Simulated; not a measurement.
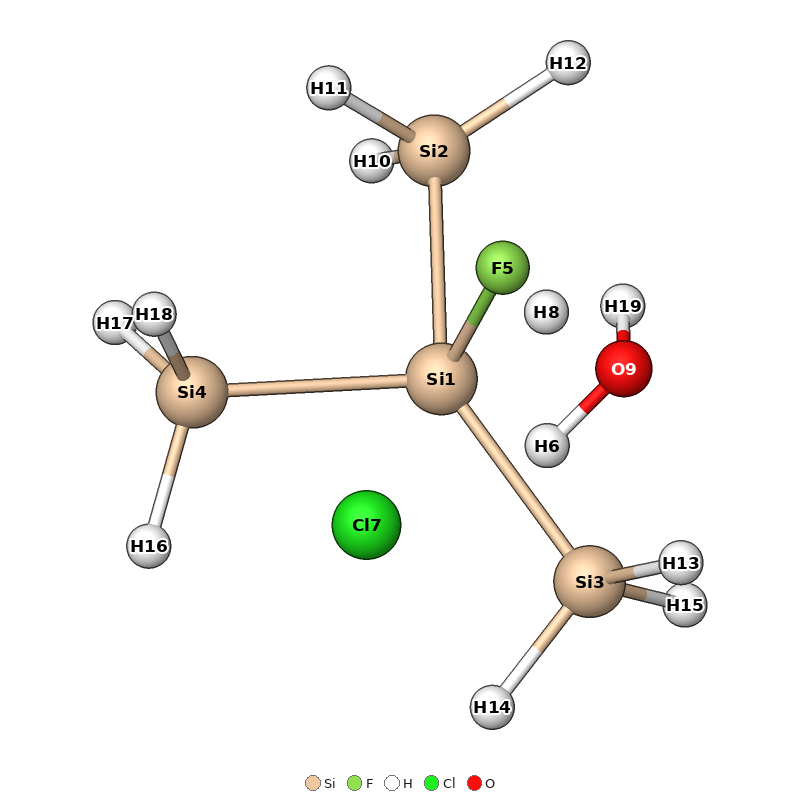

Sticks follow a distance rule. Harmonic vibrations computed with RKS PBE0-D4/def2-TZVP at a stationary point of the same level.

**Is this a minimum or a saddle point?**

A first-order saddle point: one imaginary frequency, 1126i cm⁻¹.

**List the wavenumbers.**

51 modes: 1126i, 47, 65, 97, 108, 124, 145, 157, 170, 174, 190, 220, 227, 271, 276, 341, 398, 429, 480, 507, 524, 534, 549, 565, 578, 645, 741, 774, 856, 861, 905, 921, 925, 929, 935, 942, 946, 1190, 1435, 1589, 2204, 2210, 2226, 2229, 2241, 2245, 2249, 2253, 2261, 2931, 3829 cm⁻¹.

The PBE0-D4/def2-TZVP vibrational analysis behind this took 3.2 min of wall time on one NVIDIA H100 GPU, with 4 threads of AMD EPYC 7R13. Shared host and GPU; development build.
